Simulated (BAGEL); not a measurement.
# CH5BClN (SMILES CNBCl) at HF/6-31G(d) (density fitting with qzvpp-jkfit, spherical functions)

What is the vertical ionisation energy of CH5BClN at HF/6-31G* (density fitting with qzvpp-jkfit, spherical functions)? 

The calculation is run with BAGEL 1.2.2.

3 further runs of the same task are left out: 1 that didn't finish, 2 set aside as unsound or not needed.

### Step 1. Starting point

CH5BClN has 9 atoms, charge 0, and is taken as a singlet. SMILES: `CNBCl`. The coordinates come from a PBE0-D4/def2-TZVP relaxation. This is one conformer, not always the lowest.

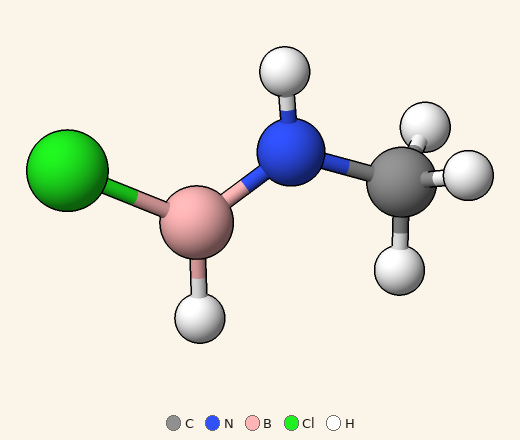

The structure, seen from a chosen angle (carbon grey, nitrogen blue, boron pink, chlorine green, hydrogen white).

### Step 2. The energy at HF/6-31G(d) (density fitting with qzvpp-jkfit, spherical functions)

job.json reads:

```json
{ "bagel": [

{
  "title": "molecule",
  "basis": "6-31gs.json",
  "df_basis": "qzvpp-jkfit",
  "angstrom": "true",
  "geometry": [
    { "atom": "C", "xyz": [       0.510100,       0.482100,      -0.973400 ] },
    { "atom": "N", "xyz": [      -0.407900,      -0.226000,      -0.111700 ] },
    { "atom": "B", "xyz": [      -0.261100,      -0.415200,       1.248200 ] },
    { "atom": "Cl", "xyz": [      -1.495300,      -1.314500,       2.144800 ] },
    { "atom": "H", "xyz": [       0.907000,      -0.170400,      -1.756500 ] },
    { "atom": "H", "xyz": [       0.027900,       1.338900,      -1.452800 ] },
    { "atom": "H", "xyz": [       1.346700,       0.849900,      -0.380000 ] },
    { "atom": "H", "xyz": [      -1.220500,      -0.605500,      -0.573900 ] },
    { "atom": "H", "xyz": [       0.681600,       0.014200,       1.838200 ] }
  ]
},

{
  "title": "hf"
},

{
  "title": "print",
  "file": "orbitals.molden",
  "orbitals": "true"
}

]}
```

The basis set 6-31G* is read from a file made from the Basis Set Exchange's data (not shown).

Command:

```sh
$ BAGEL_NUM_THREADS=1 BAGEL job.json > job.out
```

What it wrote:

```text
* using 1 threads per process

  ===============================================================
  ===============================================================

  *** Geometry ***

  { "atom" : "C", "xyz" : [      0.963949,      0.911037,     -1.839459 ] },
  { "atom" : "N", "xyz" : [     -0.770819,     -0.427078,     -0.211082 ] },
  { "atom" : "B", "xyz" : [     -0.493407,     -0.784614,      2.358756 ] },
  { "atom" : "Cl", "xyz" : [     -2.825707,     -2.484045,      4.053085 ] },
  { "atom" : "H", "xyz" : [      1.713982,     -0.322009,     -3.319304 ] },
  { "atom" : "H", "xyz" : [      0.052723,      2.530154,     -2.745394 ] },
  { "atom" : "H", "xyz" : [      2.544894,      1.606078,     -0.718096 ] },
  { "atom" : "H", "xyz" : [     -2.306411,     -1.144229,     -1.084514 ] },
  { "atom" : "H", "xyz" : [      1.288037,      0.026834,      3.473695 ] },

  Number of auxiliary basis functions:      445

  Since a DF basis is specified, we compute 2- and 3-index integrals:
    o Being stored without compression. Storage requirement is 0.017 GB

  Number of basis functions:       70
  Number of electrons      :       40

    * METHOD: MOLECULE                             0.19

  *** RHF ***

  === Nuclear Repulsion ===
   139.5267325477

      * DIIS with orbital gradients will be used.

  === RHF iteration (6-31gs.json) ===
      0       -579.33824789          0.01866820           0.04
      1       -579.44106572          0.01005238           0.04
      2       -579.47155389          0.00185727           0.04
      3       -579.47309437          0.00022872           0.04
      4       -579.47313433          0.00006198           0.04
      5       -579.47313795          0.00001755           0.04
      6       -579.47313823          0.00000634           0.04
      7       -579.47313826          0.00000181           0.04
      8       -579.47313826          0.00000035           0.04
      9       -579.47313826          0.00000012           0.04
     10       -579.47313826          0.00000004           0.04
     11       -579.47313826          0.00000002           0.04
     12       -579.47313826          0.00000000           0.04
    * SCF iteration converged.

    * Permanent dipole moment:
           (   -0.377605,    -0.435760,     1.069578) a.u.

    * METHOD: HF                                   0.64

    * METHOD: PRINT                                0.01

  ===============================================================
```

Run time: 0.97 s. Hardware: 1 thread of Arm Neoverse V1, shared host; peak memory 0.094 GiB.

### Step 3. The doublet cation, same level

calc.json reads:

```json
{ "bagel" : [

{
  "title" : "molecule",
  "basis" : "6-31gs.json",
  "df_basis" : "qzvpp-jkfit",
  "angstrom" : true,
  "geometry" : [
    { "atom" : "C", "xyz" : [       0.510100,       0.482100,      -0.973400 ] },
    { "atom" : "N", "xyz" : [      -0.407900,      -0.226000,      -0.111700 ] },
    { "atom" : "B", "xyz" : [      -0.261100,      -0.415200,       1.248200 ] },
    { "atom" : "Cl", "xyz" : [      -1.495300,      -1.314500,       2.144800 ] },
    { "atom" : "H", "xyz" : [       0.907000,      -0.170400,      -1.756500 ] },
    { "atom" : "H", "xyz" : [       0.027900,       1.338900,      -1.452800 ] },
    { "atom" : "H", "xyz" : [       1.346700,       0.849900,      -0.380000 ] },
    { "atom" : "H", "xyz" : [      -1.220500,      -0.605500,      -0.573900 ] },
    { "atom" : "H", "xyz" : [       0.681600,       0.014200,       1.838200 ] }
  ]
},

{ "title" : "uhf", "charge" : 1, "nopen" : 1 },

{ "title" : "print", "file" : "orbitals.molden", "orbitals" : true }

]}
```

The basis set 6-31G* is read from a file made from the Basis Set Exchange's data (not shown).

Command:

```sh
$ BAGEL_NUM_THREADS=1 BAGEL calc.json > calc.out
```

What it wrote:

```text
* using 1 threads per process

  ===============================================================
  ===============================================================

  *** Geometry ***

  { "atom" : "C", "xyz" : [      0.963949,      0.911037,     -1.839459 ] },
  { "atom" : "N", "xyz" : [     -0.770819,     -0.427078,     -0.211082 ] },
  { "atom" : "B", "xyz" : [     -0.493407,     -0.784614,      2.358756 ] },
  { "atom" : "Cl", "xyz" : [     -2.825707,     -2.484045,      4.053085 ] },
  { "atom" : "H", "xyz" : [      1.713982,     -0.322009,     -3.319304 ] },
  { "atom" : "H", "xyz" : [      0.052723,      2.530154,     -2.745394 ] },
  { "atom" : "H", "xyz" : [      2.544894,      1.606078,     -0.718096 ] },
  { "atom" : "H", "xyz" : [     -2.306411,     -1.144229,     -1.084514 ] },
  { "atom" : "H", "xyz" : [      1.288037,      0.026834,      3.473695 ] },

  Number of auxiliary basis functions:      445

  Since a DF basis is specified, we compute 2- and 3-index integrals:
    o Being stored without compression. Storage requirement is 0.017 GB

  Number of basis functions:       70
  Number of electrons      :       40

    * METHOD: MOLECULE                             0.19

  *** Open-shell HF ***

  === Nuclear Repulsion ===
   139.5267325477

      * DIIS with orbital gradients will be used.

  === UHF iteration (6-31gs.json) ===
      0       -579.01242572          0.02710562           0.08
      1       -579.11107406          0.01216103           0.08
      2       -579.13044763          0.00547357           0.08
      3       -579.13644604          0.00269805           0.08
      4       -579.14016556          0.00104747           0.08
      5       -579.14089454          0.00041589           0.08
      6       -579.14099478          0.00005958           0.08
      7       -579.14100702          0.00003610           0.08
      8       -579.14101357          0.00002387           0.08
      9       -579.14101663          0.00000961           0.08
     10       -579.14101684          0.00000250           0.08
     11       -579.14101688          0.00000099           0.08
     12       -579.14101691          0.00000050           0.08
     13       -579.14101691          0.00000029           0.08
     14       -579.14101692          0.00000014           0.08
     15       -579.14101692          0.00000006           0.08
     16       -579.14101692          0.00000004           0.08
     17       -579.14101692          0.00000002           0.08
     18       -579.14101692          0.00000001           0.08
    * SCF iteration converged.

    * S^2 (UHF) is 0.7647

    * Permanent dipole moment:
           (   -0.820673,    -0.921290,     2.197695) a.u.

    * METHOD: UHF                                  1.66

    * METHOD: PRINT                                0.01

  ===============================================================
```

It took 2 s on 1 thread of Arm Neoverse V1, shared host; peak memory 0.094 GiB.

### Step 4. What came out

Level: HF/6-31G* (density fitting with qzvpp-jkfit, spherical functions).

| quantity | value |
| --- | --- |
| singlet CH5BClN: total energy | -579.47314 Eh |
| singlet CH5BClN: dipole moment | 3.09 D |
| singlet CH5BClN: HOMO energy | -10.94 eV |
| singlet CH5BClN: LUMO energy | 4.52 eV |
| singlet CH5BClN: HOMO–LUMO gap | 15.46 eV |
| doublet cation: total energy | -579.14102 Eh |
| doublet cation: ⟨S²⟩ | 0.765 |
| vertical ionisation energy (to the doublet cation) | 9.037 eV |

**Reading.** Removing an electron at fixed nuclei costs 9.04 eV (208 kcal/mol). The negative HOMO energy of the first species, 10.94 eV, lies 1.90 eV above that difference.
